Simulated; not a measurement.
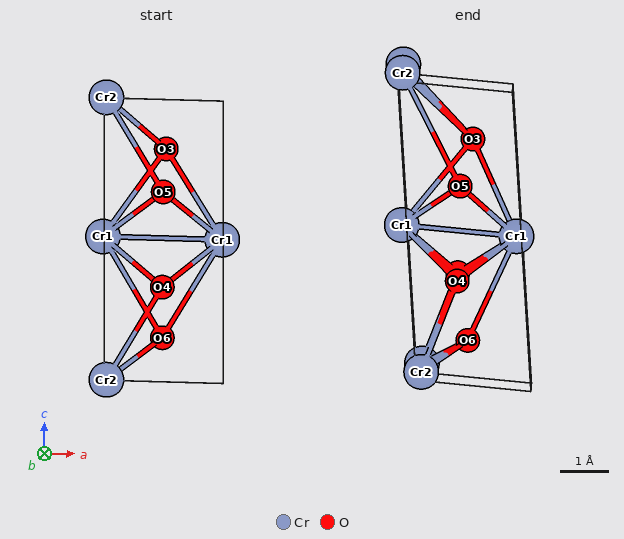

The structure of crystalline CrO$_{2}$ (a generated structure, set up in P1) (coarse preliminary run) before (left) and after (right) a relaxation, at one scale.

A ball-and-stick model of the cell of the calculation, seen along the b axis.

Theory: DFT PBE, scalar-relativistic, plane waves, PAW. Settings: plane-wave cutoff 420 eV; k-point mesh 8 × 6 × 4; occupations gaussian; smearing width 0.2 eV; collinear spin; cell and atoms relaxed; force threshold 0.025 eV/Å; at most 60 steps.

### What changed between the two?

The run was cut off at its time limit before the relaxation converged, so the last structure is only a point on the way. The energy falls by 1.809 eV per cell of the calculation in 3 geometry steps. The largest force component goes from 0.75 to 2 eV/Å. The pressure goes from 5.78 to −4.42 GPa. The atom that moves furthest relative to the cell is O4 (0.35 Å roughly along [−3 −3 1]). Largest moves by element: O 0.35 Å, Cr 0.22 Å. The volume changes by +5.4 %, with a 2.532 → 2.447 Å (−3.4 %), b 3.407 → 3.563 Å (+4.6 %), c 5.996 → 6.377 Å (+6.4 %), α 89.0° → 83.4°, β 91.6° → 99.1°, γ 89.7° → 89.6°. Near-neighbour distances that change, for instance: Cr1–O5 2.462 → 2.911 Å, Cr1–O5 (another image) 2.457 → 2.864 Å, Cr2–O3 2.397 → 2.790 Å, Cr2–O5 2.344 → 2.700 Å. Among the angles between lasting bonds that change: Cr1–O3–Cr2 96.3° → 120.7°, Cr2–O6–Cr2 97.9° → 114.7°, Cr1–O4–Cr2 132.0° → 117.3°. The space group stays P1 (No. 1).

The PBE cell relaxation behind this (6 atoms in its input) was stopped at its time limit after 8.4 min of wall time on one thread of Arm Neoverse N1, with a peak memory of 0.51 GiB. Launch command: `dft run input.yaml --threads 1 --pin off --max-ram 2048MiB --backend cpu --events-out ev --progress --plain --runs-dir out`. The host was shared, so the time is rough. The program was a development build.
